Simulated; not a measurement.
**CH5ClGeO: density, localisation and related maps**

```
atom    x (Å)    y (Å)    z (Å)
  Ge  -0.1517   0.0283   0.1029
   C  -0.0097   0.0877   2.0366
   H  -1.0049   0.1355   2.4815
   H   0.4979  -0.8041   2.4057
   H   0.5593   0.9641   2.3487
  Cl   1.8665  -0.1670  -0.6927
   H  -0.7993   1.2428  -0.5432
   O  -1.0663  -1.3646  -0.4448
   H  -0.6502  -2.2124  -0.4052
```

The calculation used RHF/def2-SVP.

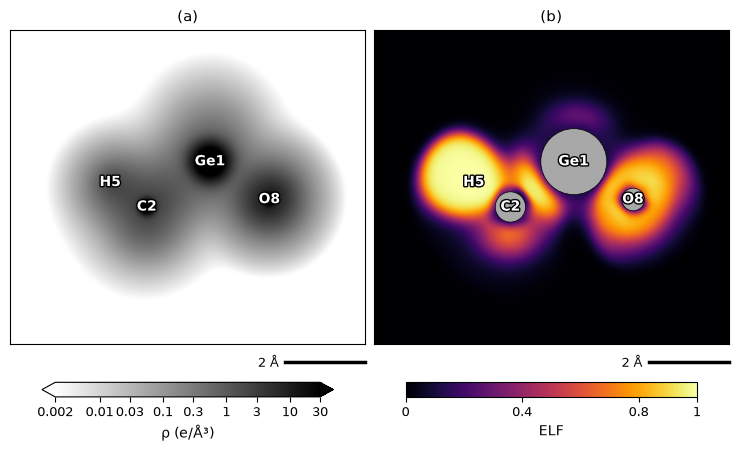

Figure 1. (a) electron density; (b) ELF on the plane of atoms C2, Ge1 and O8. Grey discs cover the atomic cores in the ELF map.

What does the map show?

Answer.
- Atoms in the plane: Ge, C, H and O.
- Ge–O (1.75 Å): ρ is about 0.99 e/Å³ halfway; the ELF peaks at about 0.85 in the valence shell of O, 0.6 Å from its nucleus, and is about 0.35 at the midpoint.
- C–Ge (1.94 Å): the density is about 0.93 e/Å³ at the midpoint; the ELF peaks at about 0.95 in the valence shell of C, 0.6 Å from its nucleus, and is about 0.70 at the midpoint.
- C–H (1.09 Å): the density is about 1.9 e/Å³ at the midpoint; the ELF climbs to about 1 towards the hydrogen, as it does in any bond to H: a covalent bond by its length.
- The ELF also peaks beside O8, away from the bonds: lone-pair regions.

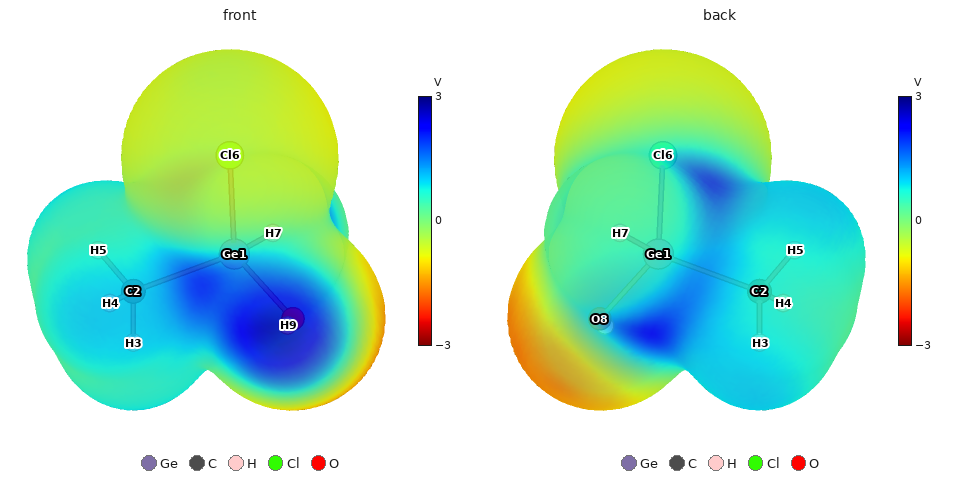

Figure 2. The molecular electrostatic potential painted on the density surface at 0.002 e/bohr³, seen from the front and from behind; red is negative and blue positive.

Which sites attract a positive test charge, and which a negative one?

Answer. A positive charge is drawn to the negative regions and a negative charge to the positive ones. The most negative region (about −1.7 V) lies over O8, the most positive (about +2.6 V) over H9. O8 is a likely acceptor of a hydrogen bond.

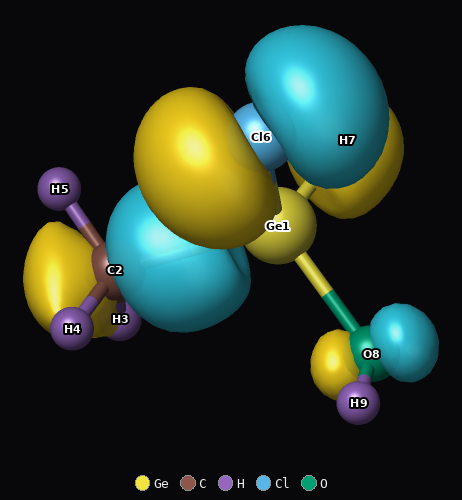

Figure 3. The HOMO at ±0.15 Å⁻³ᐟ² (yellow and cyan are the two phases), seen at a tilt.

Describe this orbital and give its energy.

Answer. Its weight (Hirshfeld) is mainly on Cl6 (about 50 %), C2 (about 20 %), Ge1 (about 15 %) and H7 (about 10 %). Its energy is −11.68 eV.

Cost: the run behind this (9 atoms in its input) took 72 s of wall time on one thread of Arm Neoverse N1, with a peak memory of 0.22 GiB. Launch command: `dft run input.yaml --threads 1 --pin off --max-ram 2048MiB --backend cpu --events-out ev --progress --plain --runs-dir out`. The host was shared with other jobs. The program was a development build.
